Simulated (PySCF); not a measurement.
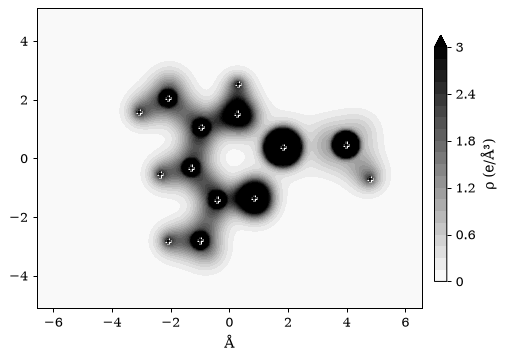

The total electron density on a plane through atoms (crosses mark nuclei in the plane).

These are results of CAM-B3LYP/def2-SVPD, SCF density, gas phase (PySCF), not measurements.

Candidates:
A. C₅H₁₁CuNOP (SMILES CC1=CC(C)=[NH]->[Cu](<-[PH3])[O]1)
B. C₅H₄CuF₆O₂P (SMILES FC(F)(F)C1=CC(=[O]->[Cu](<-[PH3])[O]1)C(F)(F)F)
C. C₆H₈CuNSe (SMILES C[Se][Cu]<-[n]1ccccc1)

> Which system is this?

Candidate A: C₅H₁₁CuNOP on the plane of atoms Cu1, O2 and C3, which holds Cu, O, C, N, H and P. C–O (1.26 Å): ρ at the midpoint is about 2.9 e/Å³. C–N (1.32 Å): the density is about 2.6 e/Å³ at the midpoint.

Cost: 3 timed runs behind this (TDDFT CAM-B3LYP/def2-SVPD; inputs of 17 to 20 atoms) needed 67 s to 2.1 min of wall time each, on 2 threads of AMD EPYC 9R45. The hosts were shared, so the times are rough.
